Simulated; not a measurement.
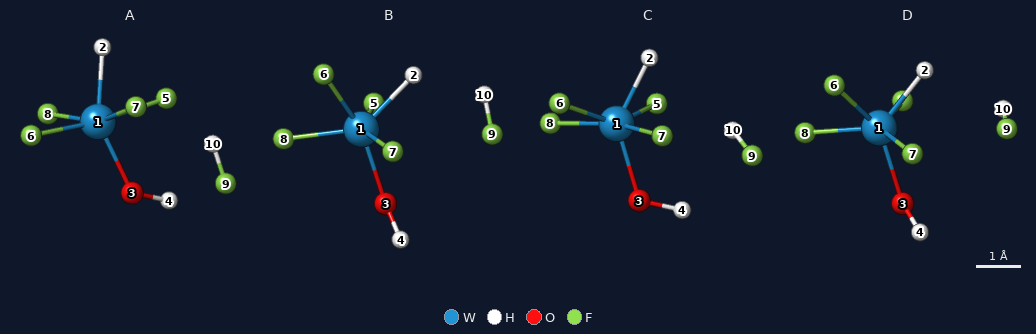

4 geometries from one relaxation of WH$_{3}$OF$_{5}$, in shuffled order. Style: ball-and-stick. Shown at a tilt.

The run was meant to prepare an end point of a later path (reaction) calculation, from a guessed geometry; whether the relaxed structure still is that end point isn't judged here.

Computed with RKS B3LYP/def2-SVP. Set-up: no spin polarisation; force threshold 0.03 eV/Å; at most 50 steps.

**Put them in the order of the run, from the start to the converged end.**

B, D, C, A. They are steps 0, 14, 28, 39, at +14.0 kcal/mol, +11.9 kcal/mol, +8.32 kcal/mol relative to the last. The energy falls by 14.0 kcal/mol in 33 accepted moves (39 points after the start). Largest force component: 0.51 eV/Å at the start, 0.028 eV/Å at the end. The line search rejected the trial steps at points 2, 7, 10, 17, 24, 38 of the run, counted from 0. The atom that moves furthest after the best rigid fit is F6 (1.61 Å). Largest moves by element: F 1.61 Å, H 1.35 Å, O 0.53 Å, W 0.40 Å. Near-neighbour distances that change, for instance: W1–F9 3.051 → 3.696 Å, W1–F5 1.870 → 1.984 Å, W1–F7 1.879 → 1.852 Å, F9–H10 0.929 → 0.956 Å. Among the angles between lasting bonds that change: F5–W1–F6 114.3° → 174.1°, H2–W1–F8 139.5° → 83.1°, F5–W1–F7 148.7° → 93.7°. The run took 2.1 min on 4 threads of Arm Neoverse V1 (shared host), peak memory 0.35 GiB.
